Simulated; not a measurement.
# A look at 82SiO₂–11Al₂O₃–4ZnO–4MgO (mol %) glass

An 82SiO₂–11Al₂O₃–4ZnO–4MgO (mol %) glass at 2.56 g/cm³. 88 atoms were held at 4000 K as a melt, then quenched to 300 K at 6 K/ps, with the pair potential of Pedone and co-workers (2006). After that cell and atoms were relaxed with PBEsol. The frame is the periodic cell; solids at its faces reach over the edge.

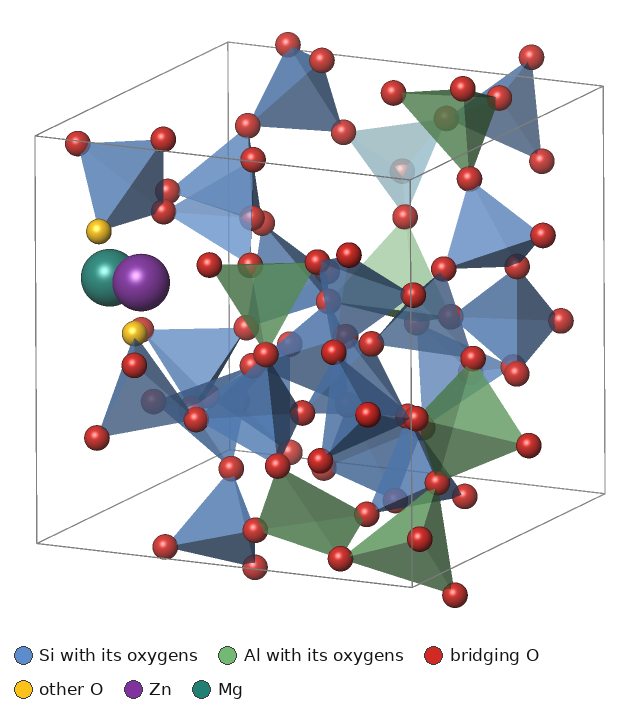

Each solid has a Si or Al atom inside and that atom's oxygens at its corners. 55 of the 57 oxygens (red) bridge: they belong to two or more such atoms. The other 2 (yellow) don't. Neighbouring polyhedra share one corner each, never an edge.

Values given without a source come from calculations.

Run time: 3.4 min on 4 threads of Arm Neoverse V1, shared host (cell relaxation, PBEsol, MgAl6ZnSi23O57, 88 atoms, k-mesh 1×1×1, cutoff 420 eV).
